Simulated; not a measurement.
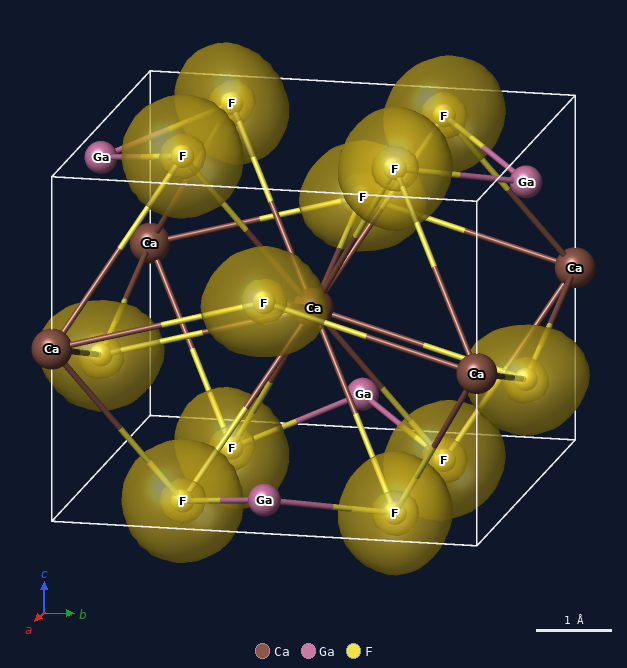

*CaGaF₃. Isosurface of the electron localisation function at 0.7 (yellow), seen slightly off an axis. Core shells and regions of very low density are left out. Sticks mark near contacts.*

Space group P4/nmm; a structure generated by program, which may or may not match a known phase.

Theory: DFT PBE, scalar-relativistic, plane waves, PAW.

Describe the localisation domains.

Answer. At this value the surface marks out six regions wrapped around F (the valence shell of each), counted in one cell of 10 atoms. Any copies at cell faces, edges or corners count once.

Values along some short contacts:
Ga–F (2.03 Å): the ELF peaks at about 0.80 in the valence shell of F, 0.6 Å from its nucleus, and is about 0.20 at the midpoint; no shared electron pair shows on this line. Ca–F (3.03 Å): the ELF is about 0 at the midpoint; no shared electron pair shows on this line.

Run time: the PBE cell relaxation behind this (10 atoms in its input) took 3.2 min of wall time on one thread of Intel Xeon at 2.7 GHz, with a peak memory of 0.59 GiB. The host was shared with other jobs. The program was a development build.
